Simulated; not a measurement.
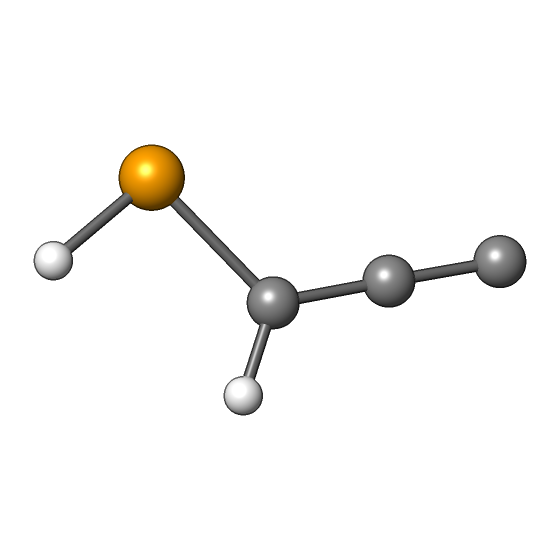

Rendered structure (ball-and-stick style). Every bond is drawn as one stick, whatever its order. Colours: selenium orange, carbon grey, hydrogen white.

The computed structure is the end point of a PBE0-D4/def2-TZVP optimisation. No frequency run is at hand to confirm it as a minimum.

Question: What is the molecular formula?

Answer: C3H2Se, 6 atoms: 3 carbon, 2 hydrogen and 1 selenium.

Question: Which point group does it belong to?

Answer: Cs.

Question: How many sets of symmetry-equivalent atoms are there?

Answer: 6: 1 Se, 1 C, 1 C, 1 C, 1 H, 1 H.

The parts below concern this one geometry. Atoms keep their numbers from picture to picture.

**Geometry**

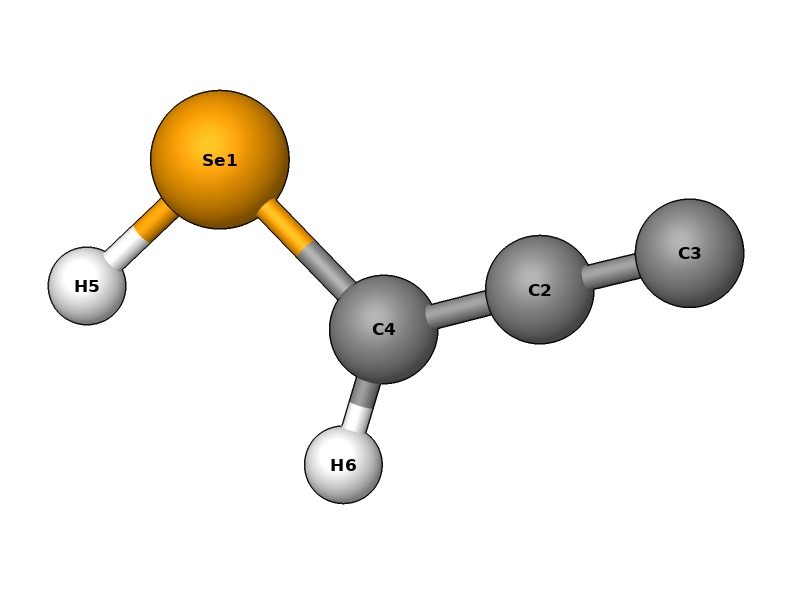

Atoms carry their numbers in the input. No frequency run is at hand to confirm it as a minimum.

Give the bond lengths.

```json
{"bond": "Se1–C4", "length (Å)": "1.855"}
{"bond": "Se1–H5", "length (Å)": "1.471"}
{"bond": "C2–C3", "length (Å)": "1.272"}
{"bond": "C2–C4", "length (Å)": "1.330"}
{"bond": "C4–H6", "length (Å)": "1.088"}
```

**Charges**

The questions are on Mulliken charges. No frequency run is at hand to confirm it as a minimum. Level of theory: RKS PBE0-D4/def2-TZVP.

List the Mulliken charges.

```tsv
atom	value (e)
Se1	0.11
C2	0.02
C3	−0.29
C4	−0.15
H5	0.13
H6	0.18
```

**Electronic properties**

No frequency run is at hand to confirm it as a minimum. Method: RKS PBE0-D4/def2-TZVPP.

Question: What is the HOMO–LUMO gap?

Answer: 4.10 eV.

Question: Estimate the HOMO energy (Kohn–Sham orbital).

Answer: −7.65 eV.

**Dipole moment**

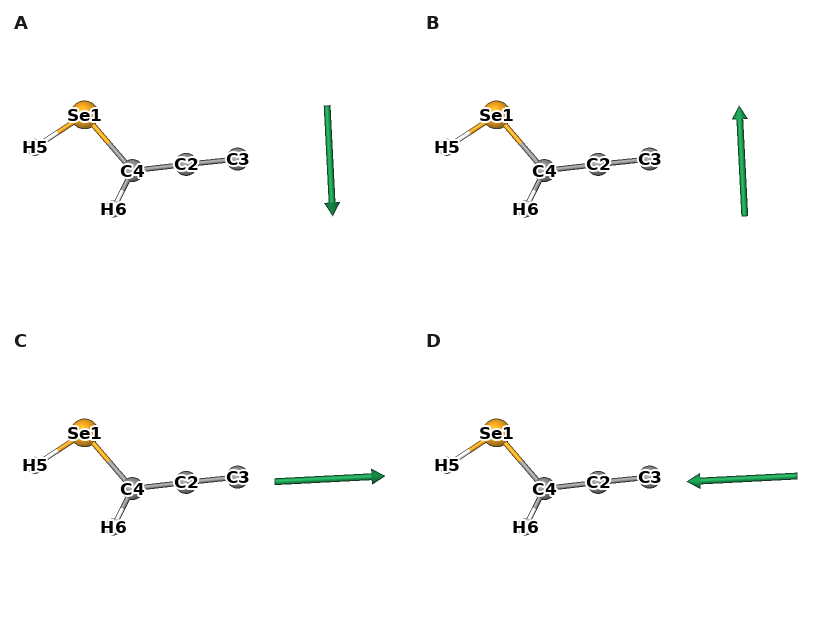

The same molecule four times, each with an arrow. No frequency run is at hand to confirm it as a minimum. Level of theory: RKS PBE0-D4/def2-TZVP.

Question: Which arrow points along the dipole moment, from the negative to the positive end?

Answer: D. The dipole moment is 6.13 D; it points from the side of C3 to the side of H5 (the outermost atoms at the two ends).

Mulliken values depend strongly on the basis set and can even reverse the polarity of a bond.

Wall times with 6 atoms in the input: PBE0-D4/def2-TZVPP, 3 s; PBE0-D4/def2-TZVP, 25 s. They ran on 2 threads of Arm Neoverse V2. Launch command: `dft run in.yaml --threads 2 --pin off --events-out ev --progress --plain --max-ram 4352MiB`. The times give a sense of scale, and aren't a controlled comparison. The hosts were shared, and the program was a development build.
